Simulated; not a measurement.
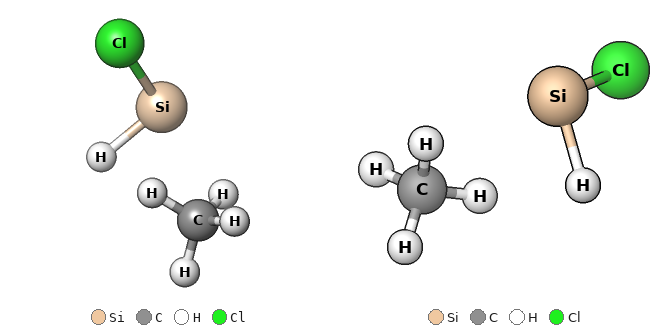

Simulated data, not a measurement (program: the program).

The same structure drawn twice, from different directions.

Q: Count the atoms of each element.

A: CH5ClSi, 8 atoms: 1 carbon, 5 hydrogen, 1 chlorine and 1 silicon. Judged by distances it falls into 2 fragments: ClHSi, CH4.

Q: How many sets of symmetry-equivalent atoms are there?

A: 8: 1 Si, 1 C, 1 H, 1 H, 1 Cl, 1 H, 1 H, 1 H.

Q: How many bonds of each kind are drawn?

A: 4 C–H, 1 Cl–Si, 1 Si–H. Sticks follow a distance rule.

Q: Give the symmetry (Schoenflies symbol).

A: C1.

Timing: the PBE0-D4/def2-TZVP run behind this (8 atoms in its input) took 35 s on 2 threads of Arm Neoverse V1. The host was shared, so the time is rough. The program was a development build.
